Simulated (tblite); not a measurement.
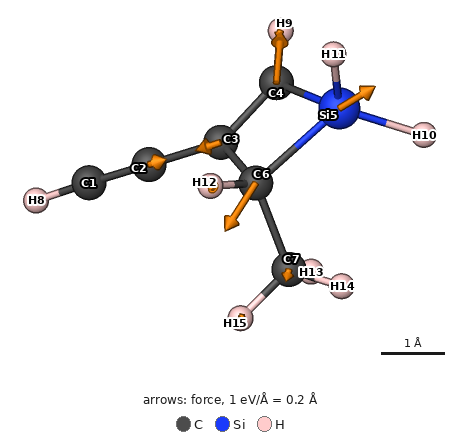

Starting geometry of C6H8Si with the computed forces as orange arrows. Style: ball-and-stick. Shown from a free direction.

Level of theory: GFN2-xTB geometry optimisation, gas phase (tblite). 

### Is this structure relaxed? If not, where do the atoms go?

It isn't relaxed: the largest force vector, on C4, is 5.43 eV/Å. The final displacements have little in common with the starting forces (cosine between the two patterns 0.20). Over 62 geometry steps the energy falls by 74.1 kJ/mol. H14 moves most after the best rigid fit: 0.56 Å. By element the largest moves are H 0.56 Å, C 0.18 Å, Si 0.14 Å. Among the contacts that change: Si5–C6 1.804 → 1.938 Å, C4–Si5 1.799 → 1.882 Å, C3–C6 1.474 → 1.518 Å, C2–C3 1.445 → 1.401 Å. Among the angles between lasting bonds that change: C4–C3–C6 96.6° → 105.1°, Si5–C6–C7 111.3° → 118.8°, Si5–C4–H9 131.5° → 138.9°. Among other motions, torsion angles change about C6–C7 by about 25°. The run took 0.61 s on 1 thread of Arm Neoverse N1, with other jobs on the host.
